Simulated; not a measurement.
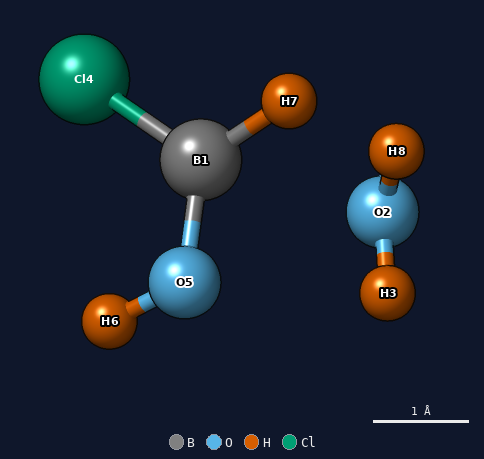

Starting structure of BH$_{4}$O$_{2}$Cl. Style: ball-and-stick. Shown at a tilt.

The run was meant to prepare an end point of a later path (reaction) calculation, from a guessed geometry; whether the relaxed structure still is that end point isn't judged here.

All numbers below come from RKS PBE-D4/def2-SVP.

Input file:
```yaml
crystal:
  periodic: [false, false, false]
  atoms:
    - { symbol: B, position_ang: [-0.017224, 0.441623, -0.356797] }
    - { symbol: O, position_ang: [0.081423, -0.020499, 2.207411] }
    - { symbol: H, position_ang: [-0.890571, -0.102049, 2.141691] }
    - { symbol: Cl, position_ang: [1.3802, -0.423554, -1.03015] }
    - { symbol: O, position_ang: [-1.283734, -0.032355, -0.501844] }
    - { symbol: H, position_ang: [-1.304204, -0.924851, -0.900319] }
    - { symbol: H, position_ang: [0.137708, 1.539824, 0.103999] }
    - { symbol: H, position_ang: [0.222301, 0.893161, 1.850109] }
basis:
  gaussian: { orbitals: def2-SVP }
hamiltonian:
  xc: pbe
  dispersion: d4
relax:
  f_tol: 0.03
  max_steps: 50
output:
  orbitals: {}
```

Launched with:
```bash
dft run input.yaml --threads 1 --pin off --max-ram 2048MiB --backend cpu --events-out ev --progress --plain --runs-dir out
```

### Predict the outcome.

After 11 accepted moves (13 points after the start) the energy has fallen by 2.20 kcal/mol. Largest force component: 0.55 eV/Å at the start, 0.02 eV/Å at the end. The line search rejected the trial steps at points 1, 4 of the run, counted from 0. O2 moves most after the best rigid fit: 0.47 Å. By element the largest moves are O 0.47 Å, H 0.34 Å, B 0.20 Å, Cl 0.17 Å. Some distances before and after: B1–O2 2.607 → 1.959 Å, B1–Cl4 1.776 → 1.812 Å, B1–O5 1.360 → 1.386 Å, B1–H7 1.201 → 1.219 Å. Among the angles between lasting bonds that change: Cl4–B1–O5 121.5° → 118.3°, H3–O2–H8 101.2° → 104.1°. Cost: 35 s on 1 thread of Arm Neoverse V2 (shared host), peak memory 0.14 GiB.

Step by step:

| step | E − E(0), kcal/mol | largest force component, eV/Å | note |
| --- | --- | --- | --- |
| 0 | 0.00 | 0.5532 |  |
| 1 | 0.09 | 1.8285 | rejected |
| 2 | -0.46 | 0.8077 |  |
| 3 | -0.70 | 0.6520 |  |
| 4 | -0.11 | 1.7621 | rejected |
| 5 | -1.08 | 0.2066 |  |
| 6 | -1.35 | 0.1858 |  |
| 7 | -1.40 | 1.1649 |  |
| 8 | -1.74 | 0.6963 |  |
| 9 | -2.01 | 0.2472 |  |
| 10 | -2.09 | 0.3083 |  |
| 11 | -2.18 | 0.0684 |  |
| 12 | -2.19 | 0.0422 |  |
| 13 | -2.20 | 0.0198 |  |

Final geometry:

```xyz
8

B    -0.0440    0.4356   -0.1628
O     0.0874   -0.0123    1.7402
H    -0.8816   -0.0799    1.8710
Cl    1.3659   -0.4641   -0.8608
O    -1.3194   -0.0446   -0.4151
H    -1.2806   -0.9410   -0.7976
H     0.0709    1.6418   -0.0257
H     0.3272    0.8358    2.1649
```

The end point in the same view:

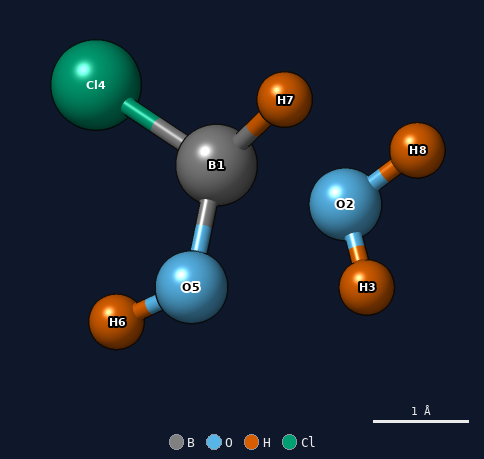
